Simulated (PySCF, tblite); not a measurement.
# CHCl₂F: metal-cation adducts

Wanted: metal-cation adducts for CHCl₂F (`FC(Cl)Cl`).

Computed with tblite 0.8.0 and PySCF 2.14.0 and routines of our own; the level stands in each step. Atoms count from 0.

## Step 1: The system as given

5 atoms, charge 0, multiplicity 1; geometry from: start built from the parent or by distance geometry.

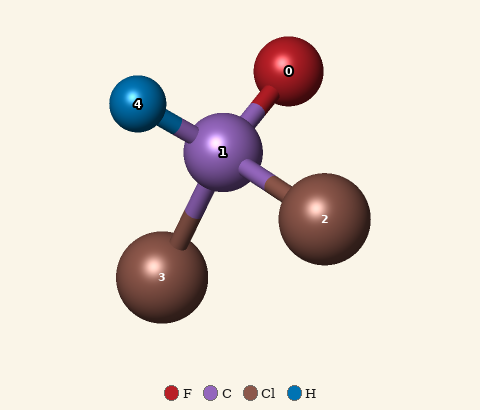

The starting geometry (fluorine red, carbon purple, chlorine brown, hydrogen blue).

## Step 2: Geometry optimisation with GFN2-xTB

Job settings and geometry (Å):

```
{"job": {"kind": "relax", "xc": "GFN2-xTB", "basis": "xTB"}, "charge": 0, "multiplicity": 1}
F     -0.053700     1.183800    -0.774600
C      0.002800     0.124100     0.055900
Cl     1.522100    -0.807300    -0.202900
Cl    -1.380000    -0.939000    -0.264300
H     -0.074000     0.444000     1.151600
```

Run with:

```
$ OMP_NUM_THREADS=1 python redox_run.py task.json out
```

This one command runs all jobs of the session in turn.

Output:

```text
step      E/eV     max force
  0    -447.98902    1.329
  1    -448.02321    0.664
  2    -448.04041    0.480
  3    -448.04454    0.278
  4    -448.04753    0.131
  5    -448.04805    0.089
  6    -448.04849    0.027
  7    -448.04854    0.022
  8    -448.04857    0.020
  9    -448.04861    0.027
 10    -448.04864    0.018
 11    -448.04865    0.005
```

The steps of the relaxation:

```tsv
step	energy from step 0 (eV)	largest force (eV/Å)
0	0.0000	1.3293
1	-0.0342	0.6641
2	-0.0514	0.4798
3	-0.0555	0.2778
4	-0.0585	0.1313
5	-0.0590	0.0893
6	-0.0595	0.0269
7	-0.0595	0.0223
8	-0.0596	0.0201
9	-0.0596	0.0269
10	-0.0596	0.0181
11	-0.0596	0.0054
```

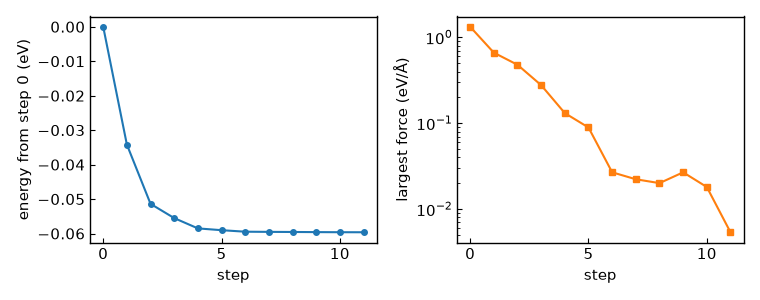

Energy and force, step by step.

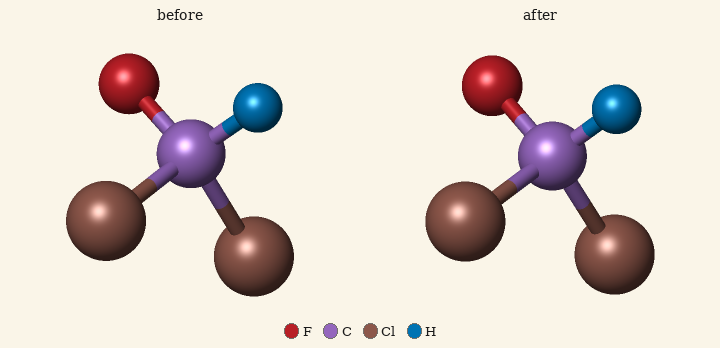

The geometry before (left) and after (right).

Distances of close pairs at the start and the end, largest changes first:

```tsv
bond	before (Å)	after (Å)	change (Å)
C1–H4	1.144	1.096	-0.048
C1–Cl2	1.801	1.773	-0.028
F0–C1	1.348	1.342	-0.006
C1–Cl3	1.773	1.773	-0.001
```

The next job starts from the end point, and lists it.

## Step 3: Harmonic vibrations with GFN2-xTB

Job settings and geometry (Å):

```
{"job": {"kind": "ir", "xc": "GFN2-xTB", "basis": "xTB"}, "charge": 0, "multiplicity": 1}
F     -0.042493     1.166530    -0.745840
C     -0.004292     0.101708     0.069249
Cl     1.513592    -0.775835    -0.193837
Cl    -1.398849    -0.938672    -0.270349
H     -0.050714     0.451973     1.106406
```

Output:

```text
mode    cm-1     km/mol
  1     241.9      0.79
  2     328.8     19.54
  3     414.8      9.41
  4     666.3      2.49
  5     672.3      2.19
  6    1039.2    128.59
  7    1118.3     82.60
  8    1209.1     14.71
  9    2911.5      0.82
ZPE 51.452  H(298)-E 65.309  G(298)-E -23.070 kJ/mol  S 296.42 J/(mol K)
```

Which atoms move in the most intense modes:

```tsv
cm⁻¹	km/mol	atoms
329	19.5	F0 57 %, Cl2 21 %, Cl3 21 %
415	9.4	F0 40 %, Cl3 20 %, Cl2 20 %, C1 19 %
666	2.5	C1 79 %
672	2.2	C1 70 %, Cl3 12 %
1039	128.6	C1 60 %, F0 39 %
1118	82.6	H4 93 %
1209	14.7	H4 91 %
2912	0.8	H4 93 %
```

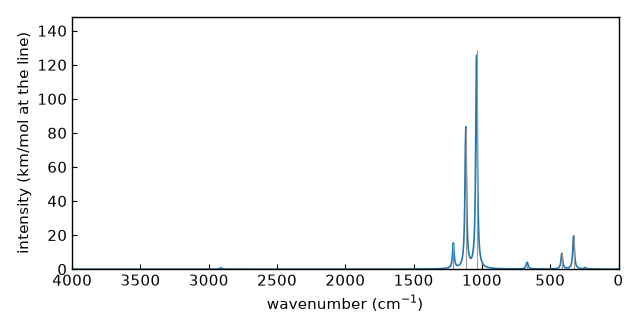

The infrared spectrum from these modes, unscaled. Lines are broadened to a width of 14 cm⁻¹ (Lorentzian).

## Step 4: Geometry optimisation at PBE0-D3(BJ)/def2-SVP

Job settings and geometry (Å):

```
{"job": {"xc": "PBE0", "basis": "def2-SVP", "d3": "d3bj", "grid": 1, "kind": "geom"}, "charge": 0, "multiplicity": 1}
F     -0.042493     1.166530    -0.745840
C     -0.004292     0.101708     0.069249
Cl     1.513592    -0.775835    -0.193837
Cl    -1.398849    -0.938672    -0.270349
H     -0.050714     0.451973     1.106406
```

Output:

```text
step   0  E = -1058.10080410  max force = 0.011617
step   1  E = -1058.10076040  max force = 0.007114
step   2  E = -1058.10111471  max force = 0.003372
step   3  E = -1058.10114683  max force = 0.001231
step   4  E = -1058.10115100  max force = 0.000413
optimisation converged
```

It took 6.7 s on 1 thread of Arm Neoverse V1, shared host.

Relaxation path: (the energy doesn't fall at every step)

```tsv
step	energy from step 0 (eV)	largest force component (eV/Å)
0	0.0000	0.5974
1	0.0012	0.3658
2	-0.0085	0.1734
3	-0.0093	0.0633
4	-0.0094	0.0212
```

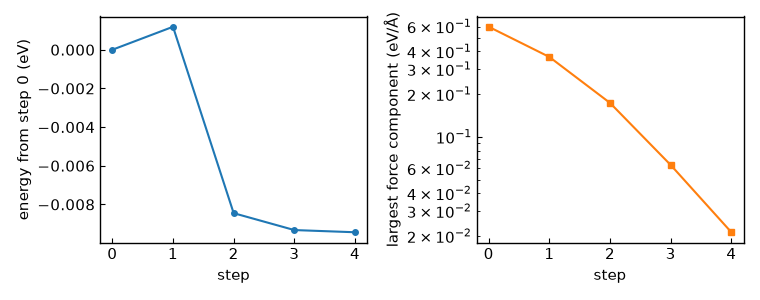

Energy and largest force along the relaxation.

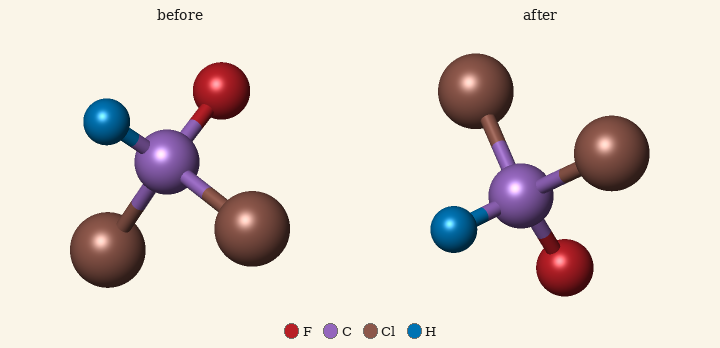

Before and after, at one scale.

Close pairs (by a distance rule), those that changed most:

```tsv
bond	before (Å)	after (Å)	change (Å)
F0–C1	1.342	1.332	-0.009
C1–Cl3	1.773	1.765	-0.008
C1–Cl2	1.773	1.767	-0.005
C1–H4	1.096	1.098	+0.002
```

The final coordinates are the input of the step that follows.

```tsv
at the end point	value
point group (found at 0.08 Å tolerance)	Cs
rotational constants (GHz, main isotopes)	7.020, 3.281, 2.340
dipole moment (D)	1.32
```

## Step 5: Harmonic vibrations (CHCl₂F): PBE0-D3(BJ)/def2-SVP

Job settings and geometry (Å):

```
{"job": {"xc": "PBE0", "basis": "def2-SVP", "d3": "d3bj", "grid": 2, "kind": "hessian"}, "charge": 0, "multiplicity": 1}
F     -0.288859    -0.857901    -1.050648
C     -0.032226    -0.111667     0.022721
Cl    -1.116753     1.283741     0.049060
Cl     1.661123     0.386566     0.007613
H     -0.207708    -0.695871     0.935743
```

Output:

```text
coarse grid: 6040 points
cycle   1  E = -1057.9023312089  dE =  4.736e-01  |g| = 6.457e-01  |ddm| = 2.265e+00
cycle   2  E = -1057.7672086496  dE =  1.351e-01  |g| = 1.058e+00  |ddm| = 1.272e+00
cycle   3  E = -1057.9921713539  dE = -2.250e-01  |g| = 2.664e-02  |ddm| = 7.954e-01
cycle   4  E = -1057.9922983952  dE = -1.270e-04  |g| = 1.228e-02  |ddm| = 3.887e-02
cycle   5  E = -1057.9923327907  dE = -3.440e-05  |g| = 3.539e-03  |ddm| = 1.415e-02
cycle   6  E = -1057.9923350295  dE = -2.239e-06  |g| = 9.974e-04  |ddm| = 3.783e-03
final grid: 51680 points
cycle   7  E = -1058.1010917635  dE = -1.114e-05  |g| = 4.231e-03  |ddm| = 1.164e-02
cycle   8  E = -1058.1010880384  dE =  3.725e-06  |g| = 5.991e-03  |ddm| = 7.889e-03
cycle   9  E = -1058.1010958244  dE = -7.786e-06  |g| = 4.618e-04  |ddm| = 4.667e-03
cycle  10  E = -1058.1010958732  dE = -4.881e-08  |g| = 3.193e-05  |ddm| = 6.402e-04
cycle  11  E = -1058.1010958734  dE = -2.010e-10  |g| = 1.106e-05  |ddm| = 4.304e-05
cycle  12  E = -1058.1010958734  dE = -1.887e-11  |g| = 4.911e-06  |ddm| = 1.326e-05
converged SCF energy = -1058.1010958734

mode    cm-1
  1     280.2
  2     375.3
  3     470.0
  4     753.5
  5     818.1
  6    1174.2
  7    1249.8
  8    1345.1
  9    3162.8
ZPE 57.594  H(298)-E 70.752  G(298)-E -16.414 kJ/mol  S 292.35 J/(mol K)
```

Run time: 22 s. Hardware: 1 thread of Arm Neoverse V1, shared host; peak memory 0.99 GiB.

Zero-point energy 57.59 kJ/mol (xTB gave 51.45).

## Step 6: Single point (CHCl2F): wB97X-D3(BJ)/def2-TZVP

Geometry: PBE0-D3(BJ)/def2-SVP.

Job settings and geometry (Å):

```
{"job": {"kind": "sp", "xc": "wB97X", "basis": "def2-TZVP", "d3": "d3bj", "grid": 2}, "charge": 0, "multiplicity": 1}
F     -0.288859    -0.857901    -1.050648
C     -0.032226    -0.111667     0.022721
Cl    -1.116753     1.283741     0.049060
Cl     1.661123     0.386566     0.007613
H     -0.207708    -0.695871     0.935743
```

Output:

```text
coarse grid: 6040 points
cycle   1  E = -1058.9218247984  dE =  5.841e-01  |g| = 7.913e-01  |ddm| = 1.683e+00
cycle   2  E = -1058.8937075687  dE =  2.812e-02  |g| = 9.778e-01  |ddm| = 8.792e-01
cycle   3  E = -1059.0650849832  dE = -1.714e-01  |g| = 4.488e-02  |ddm| = 4.247e-01
cycle   4  E = -1059.0656098083  dE = -5.248e-04  |g| = 2.982e-02  |ddm| = 4.891e-02
cycle   5  E = -1059.0657790172  dE = -1.692e-04  |g| = 7.224e-03  |ddm| = 1.991e-02
cycle   6  E = -1059.0658014053  dE = -2.239e-05  |g| = 1.376e-03  |ddm| = 1.046e-02
cycle   7  E = -1059.0658030648  dE = -1.660e-06  |g| = 4.837e-04  |ddm| = 3.509e-03
final grid: 51680 points
cycle   8  E = -1059.0603865730  dE = -4.017e-05  |g| = 7.124e-03  |ddm| = 1.925e-02
cycle   9  E = -1059.0603884381  dE = -1.865e-06  |g| = 4.376e-03  |ddm| = 4.698e-03
cycle  10  E = -1059.0603902697  dE = -1.832e-06  |g| = 1.131e-03  |ddm| = 2.054e-03
cycle  11  E = -1059.0603904358  dE = -1.661e-07  |g| = 7.917e-05  |ddm| = 4.625e-04
cycle  12  E = -1059.0603904377  dE = -1.874e-09  |g| = 2.807e-05  |ddm| = 8.903e-05
converged SCF energy = -1059.0603904377
```

Run time: 3 s. Hardware: 1 thread of Arm Neoverse V1, shared host; peak memory 0.54 GiB.

## Step 7: Relaxing the molecule with GFN2-xTB

This step treats CHCl2CuF+, `FC(Cl)Cl.[Cu+]`.

Job settings and geometry (Å):

```
{"job": {"kind": "relax", "xc": "GFN2-xTB", "basis": "xTB"}, "charge": 1, "multiplicity": 1}
F     -0.272600    -0.864000    -1.055900
C     -0.043000    -0.103000    -0.000300
Cl    -1.099300     1.276100     0.052300
Cl     1.658600     0.401200    -0.013000
H     -0.210900    -0.699700     0.947100
Cu    -0.870500    -1.759000    -2.733800
```

Output:

```text
step      E/eV     max force
  0    -540.81402    3.739
  1    -540.99524    1.090
  2    -541.02396    0.644
  3    -541.04577    0.244
  4    -541.05027    0.167
  5    -541.05192    0.113
  6    -541.05296    0.087
  7    -541.05390    0.106
  8    -541.05486    0.109
  9    -541.05580    0.107
 10    -541.05649    0.073
 11    -541.05693    0.060
 12    -541.05723    0.063
 13    -541.05777    0.103
 14    -541.05899    0.159
 15    -541.06119    0.201
 16    -541.06426    0.222
 17    -541.06773    0.244
 18    -541.07119    0.235
 19    -541.07578    0.283
 20    -541.08316    0.425
 21    -541.09045    0.357
 22    -541.10312    0.410
 23    -541.11563    0.615
 24    -541.12822    1.156
 25    -541.13379    1.906
 26    -541.17391    1.389
 27    -541.31958    1.218
 28    -541.43444    1.647
 29    -541.46913    1.282
 30    -541.56151    0.610
 31    -541.58680    0.991
 32    -541.61891    0.475
 33    -541.63836    0.558
 34    -541.70609    0.761
 35    -541.76053    0.761
 36    -541.79610    1.169
 37    -541.83210    0.656
 38    -541.86326    0.231
 39    -541.86831    0.215
 40    -541.87203    0.174
 41    -541.87516    0.157
 42    -541.87671    0.117
 43    -541.87753    0.081
 44    -541.87798    0.066
 45    -541.87838    0.068
 46    -541.87871    0.067
 47    -541.87894    0.052
 48    -541.87908    0.035
 49    -541.87921    0.038
 50    -541.87935    0.049
 51    -541.87948    0.057
 52    -541.87956    0.038
 53    -541.87959    0.013
 54    -541.87960    0.007
```

Along the way: (not every step is listed)

```tsv
step	energy from step 0 (eV)	largest force (eV/Å)
0	0.0000	3.7394
1	-0.1812	1.0904
2	-0.2099	0.6439
3	-0.2317	0.2445
4	-0.2362	0.1672
5	-0.2379	0.1131
6	-0.2389	0.0871
7	-0.2399	0.1058
8	-0.2408	0.1095
12	-0.2432	0.0630
16	-0.2502	0.2222
20	-0.2691	0.4253
24	-0.3142	1.1562
28	-0.6204	1.6473
32	-0.8049	0.4749
36	-0.9821	1.1688
40	-1.0580	0.1735
44	-1.0640	0.0665
48	-1.0651	0.0349
49	-1.0652	0.0381
50	-1.0653	0.0493
51	-1.0655	0.0567
52	-1.0655	0.0378
53	-1.0656	0.0133
54	-1.0656	0.0071
```

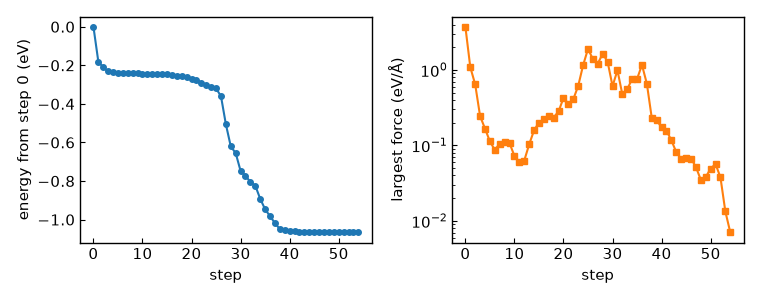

Energy and force, step by step.

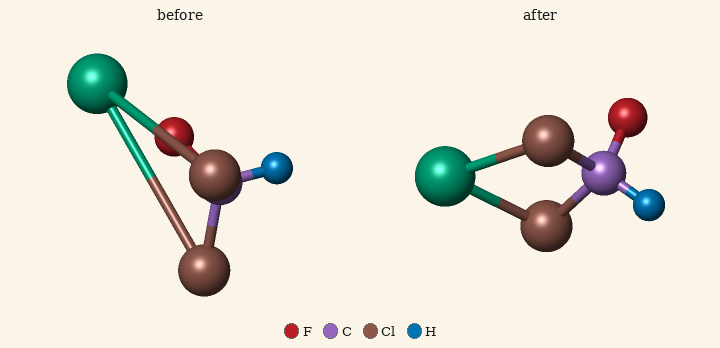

The geometry before (left) and after (right).

Close pairs (by a distance rule), those that changed most:

```tsv
bond	before (Å)	after (Å)	change (Å)
Cl3–Cu5	4.297	2.387	-1.910
Cl2–Cu5	4.126	2.389	-1.738
F0–Cu5	1.993	3.652	+1.658
C1–Cl2	1.738	1.796	+0.058
C1–H4	1.132	1.098	-0.035
C1–Cl3	1.775	1.796	+0.021
F0–C1	1.321	1.320	-0.001
```

The next job starts from the end point, and lists it.

## Step 8: Vibrational analysis with GFN2-xTB

Job settings and geometry (Å):

```
{"job": {"kind": "ir", "xc": "GFN2-xTB", "basis": "xTB"}, "charge": 1, "multiplicity": 1}
F     -0.413768    -1.725100     0.295321
C     -0.135843    -0.443480     0.142759
Cl    -1.489006     0.343112    -0.738078
Cl     1.307615    -0.286635    -0.913737
H      0.032140     0.030294     1.118508
Cu    -0.138838     0.333370    -2.708503
```

Output:

```text
mode    cm-1     km/mol
  1      50.7      3.05
  2     137.4      0.03
  3     158.6      7.81
  4     299.5      2.07
  5     325.1     14.89
  6     404.9      8.68
  7     627.1      8.19
  8     663.8      5.79
  9    1059.9     19.66
 10    1110.8    160.16
 11    1177.0      8.42
 12    2896.7     23.52
ZPE 53.302  H(298)-E 72.638  G(298)-E -30.948 kJ/mol  S 347.43 J/(mol K)
```

The strongest bands and the atoms that carry them (share of the mass-weighted mode):

```tsv
cm⁻¹	km/mol	atoms
159	7.8	Cu5 56 %, Cl3 15 %, Cl2 15 %
325	14.9	F0 56 %, Cl2 22 %, Cl3 21 %
405	8.7	F0 38 %, Cl3 22 %, Cl2 22 %, C1 16 %
627	8.2	C1 77 %
1060	19.7	H4 90 %
1111	160.2	C1 58 %, F0 40 %
1177	8.4	H4 90 %
2897	23.5	H4 93 %
```

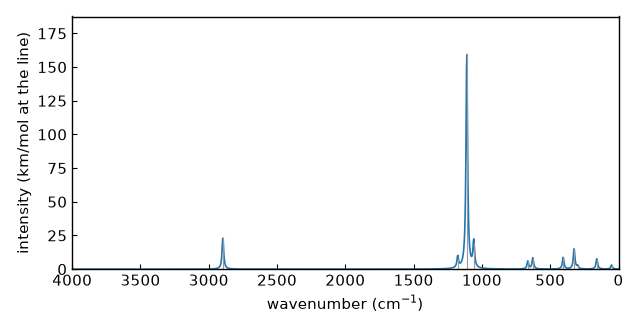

The infrared spectrum from these modes, unscaled. Lines are broadened to a width of 14 cm⁻¹ (Lorentzian).

## Step 9: Relaxing the molecule at PBE0-D3(BJ)/def2-SVP

This step treats CHCl2CuF+, `FC(Cl)Cl.[Cu+]`.

Settings changed since step 8:

```diff
@@ -1,2 +1,2 @@
-{"job": {"kind": "ir", "xc": "GFN2-xTB", "basis": "xTB"}, "charge": 1, "multiplicity": 1}
+{"job": {"xc": "PBE0", "basis": "def2-SVP", "d3": "d3bj", "grid": 1, "kind": "geom"}, "charge": 1, "multiplicity": 1}
 F     -0.413768    -1.725100     0.295321
```

Output:

```text
step   0  E = -2697.88432367  max force = 0.021736
step   1  E = -2697.88494426  max force = 0.011762
step   2  E = -2697.88525580  max force = 0.001485
step   3  E = -2697.88532422  max force = 0.001812
step   4  E = -2697.88541395  max force = 0.006210
step   5  E = -2697.88548009  max force = 0.003094
step   6  E = -2697.88552270  max force = 0.000651
step   7  E = -2697.88553859  max force = 0.001332
step   8  E = -2697.88555677  max force = 0.001453
step   9  E = -2697.88556363  max force = 0.000712
step  10  E = -2697.88556835  max force = 0.000307
optimisation converged
```

It took 44 s on 1 thread of Arm Neoverse V1, shared host; peak memory 0.44 GiB.

Along the way:

```tsv
step	energy from step 0 (eV)	largest force component (eV/Å)
0	0.0000	1.1177
1	-0.0169	0.6048
2	-0.0254	0.0764
3	-0.0272	0.0932
4	-0.0297	0.3193
5	-0.0315	0.1591
6	-0.0326	0.0335
7	-0.0331	0.0685
8	-0.0336	0.0747
9	-0.0337	0.0366
10	-0.0339	0.0158
```

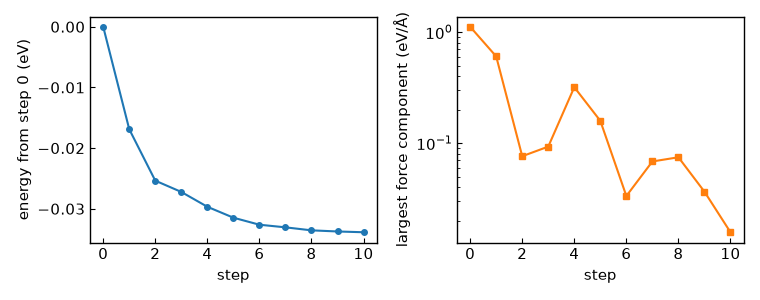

Energy and largest force along the relaxation.

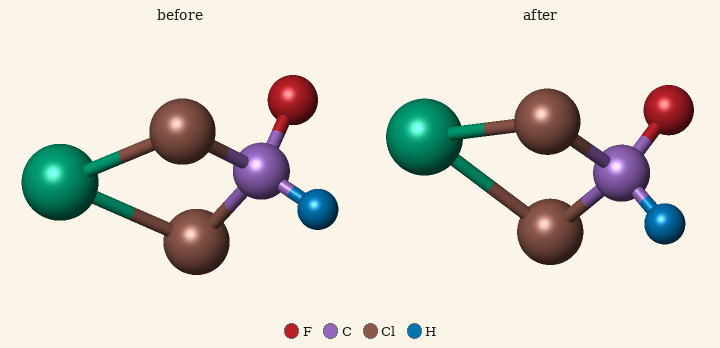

The geometry before (left) and after (right).

Close pairs (by a distance rule), those that changed most:

```tsv
bond	before (Å)	after (Å)	change (Å)
Cl3–Cu5	2.387	2.442	+0.055
Cl2–Cu5	2.389	2.434	+0.045
F0–C1	1.320	1.303	-0.018
C1–Cl3	1.796	1.804	+0.008
C1–Cl2	1.796	1.804	+0.008
C1–H4	1.098	1.100	+0.002
```

The next job starts from the end point, and lists it.

```tsv
at the end point	value
point group (found at 0.08 Å tolerance)	Cs
rotational constants (GHz, main isotopes)	2.838, 1.754, 1.245
```

## Step 10: Harmonic vibrations (CHCl₂CuF+): PBE0-D3(BJ)/def2-SVP

Job settings and geometry (Å):

```
{"job": {"xc": "PBE0", "basis": "def2-SVP", "d3": "d3bj", "grid": 2, "kind": "hessian"}, "charge": 1, "multiplicity": 1}
F     -0.418490    -1.520608     0.568638
C     -0.141227    -0.314667     0.161817
Cl    -1.493659     0.308018    -0.856518
Cl     1.341265    -0.339303    -0.865787
H      0.022404     0.388855     0.991107
Cu    -0.148724    -0.272436    -2.799981
```

Output:

```text
coarse grid: 33024 points
cycle   1  E = -2697.6846068150  dE =  6.104e-01  |g| = 1.091e+00  |ddm| = 2.563e+00
cycle   2  E = -2697.4032078696  dE =  2.814e-01  |g| = 1.671e+00  |ddm| = 1.761e+00
cycle   3  E = -2697.8844938629  dE = -4.813e-01  |g| = 7.030e-02  |ddm| = 1.068e+00
cycle   4  E = -2697.8847268289  dE = -2.330e-04  |g| = 6.775e-02  |ddm| = 9.546e-02
cycle   5  E = -2697.8855433083  dE = -8.165e-04  |g| = 8.511e-03  |ddm| = 5.074e-02
cycle   6  E = -2697.8855637207  dE = -2.041e-05  |g| = 2.597e-03  |ddm| = 1.234e-02
cycle   7  E = -2697.8855675440  dE = -3.823e-06  |g| = 1.263e-03  |ddm| = 7.490e-03
final grid: 64720 points
cycle   8  E = -2697.8855582922  dE = -2.353e-07  |g| = 1.769e-03  |ddm| = 3.554e-03
cycle   9  E = -2697.8855574357  dE =  8.564e-07  |g| = 3.032e-03  |ddm| = 3.496e-03
cycle  10  E = -2697.8855589128  dE = -1.477e-06  |g| = 1.758e-04  |ddm| = 1.892e-03
cycle  11  E = -2697.8855589223  dE = -9.498e-09  |g| = 8.632e-05  |ddm| = 2.677e-04
cycle  12  E = -2697.8855589262  dE = -3.937e-09  |g| = 2.263e-05  |ddm| = 2.929e-04
cycle  13  E = -2697.8855589265  dE = -2.542e-10  |g| = 4.537e-06  |ddm| = 7.939e-05
cycle  14  E = -2697.8855589265  dE = -5.002e-12  |g| = 1.897e-06  |ddm| = 6.047e-06
converged SCF energy = -2697.8855589265

mode    cm-1
  1      45.4
  2     113.4
  3     174.1
  4     316.2
  5     361.0
  6     458.7
  7     719.1
  8     729.6
  9    1211.2
 10    1256.3
 11    1342.4
 12    3179.7
ZPE 59.259  H(298)-E 78.121  G(298)-E -24.867 kJ/mol  S 345.42 J/(mol K)
```

Run time: 84 s. Hardware: 1 thread of Arm Neoverse V1, shared host; peak memory 1.6 GiB.

Zero-point energy 59.26 kJ/mol (xTB gave 53.30).

(Continued in part 2 of 4.)
